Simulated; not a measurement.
# Band structures of SbSeBr and BiSeBr

SbSeBr and BiSeBr in single layers of one structure, both calculated with the PBE functional. They differ in one element alone, Sb and Bi, which stand in one column of the periodic table. Each panel has its zero at its own valence-band top.

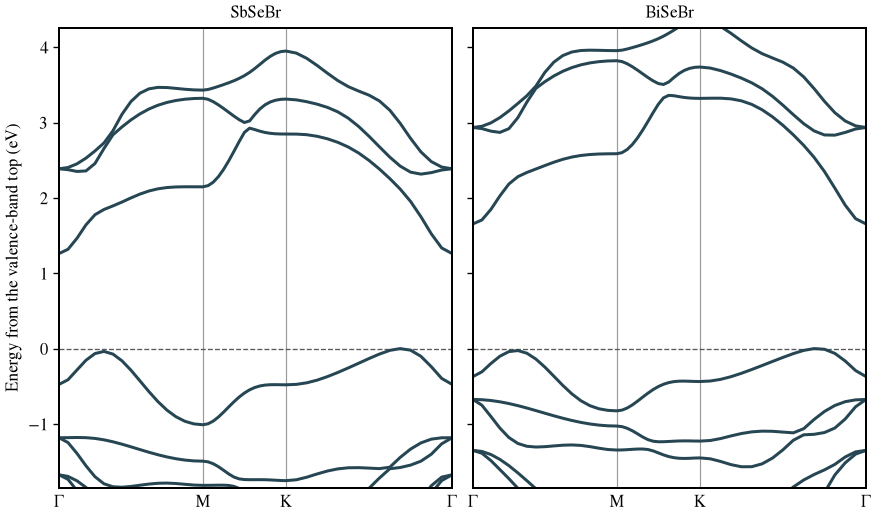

| compound | a (Å) | gap on the path (eV) | kind | valence top | conduction bottom |
| --- | --- | --- | --- | --- | --- |
| SbSeBr | 4.01 | 1.26 | indirect | between Γ and K (about 31 % of the way from Γ) | Γ |
| BiSeBr | 4.12 | 1.65 | indirect | between Γ and K (about 31 % of the way from Γ) | Γ |

From SbSeBr to BiSeBr the gap rises, from 1.26 to 1.65 eV. Both gaps are indirect on this path. Spin–orbit coupling is left out, which matters most for the heaviest of them.

Wall times of the underlying runs (SCF, bands and DOS, PBE-D3(BJ), 3 atoms, k-mesh 12×12×1, cutoff 420 eV), on shared hosts:

| formula | hardware | wall time |
| --- | --- | --- |
| SbSeBr | 2 threads of Intel Xeon Platinum 8375C at 2.90GHz (Ice Lake) | 12 s |
| BiSeBr | 2 threads of Intel Xeon Platinum 8259CL at 2.50GHz (Skylake/Cascade Lake) | 14 s |
